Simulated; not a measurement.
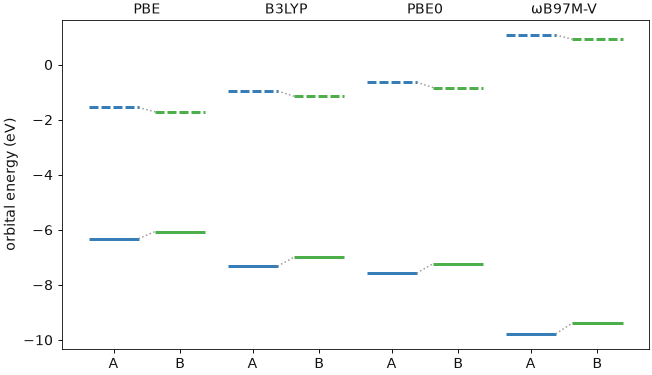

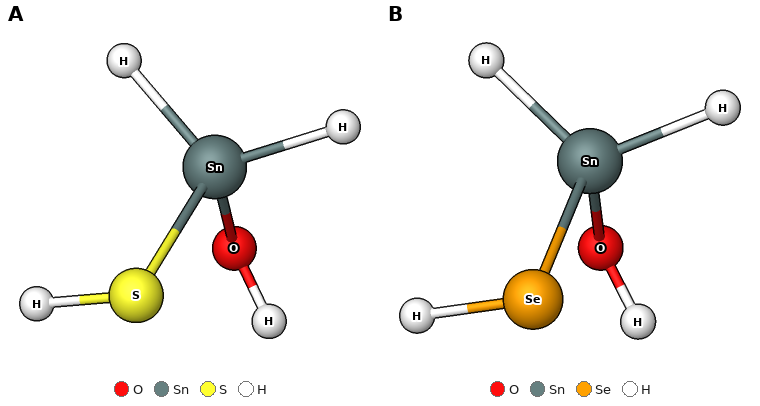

One change: A, SnH₄SO (SMILES [OH][SnH2][SH]), becomes B, SnH₄SeO (SMILES [OH][SnH2][SeH]). SH on Sn is replaced by SeH. HOMO (solid) and LUMO (dashed) computed in def2-TZVPP at PBE0-D4/def2-TZVP geometries, both minima by their frequencies, gas phase. Empty levels above zero depend strongly on the basis.

Question: What does the change do to HOMO and LUMO?

Answer: PBE: the HOMO rises by 0.26 eV, the LUMO falls by 0.16 eV, and the separation goes from 4.76 to 4.34 eV. B3LYP: the HOMO rises by 0.34 eV, the LUMO falls by 0.19 eV, and the separation goes from 6.36 to 5.84 eV. PBE0: the HOMO rises by 0.35 eV, the LUMO falls by 0.20 eV, and the separation goes from 6.94 to 6.39 eV. ωB97M-V: the HOMO rises by 0.39 eV, the LUMO falls by 0.15 eV, and the separation goes from 10.86 to 10.31 eV.

Question: Do the functionals agree on the effect?

Answer: They agree on the direction for both levels; the HOMO shift lies between 0.26 and 0.39 eV and the LUMO shift between −0.20 and −0.15 eV, while the separations themselves differ by up to 6.1 eV between functionals.

Caveats: core potentials past krypton; spin-orbit coupling is left out, and with Sn it can shift these values.
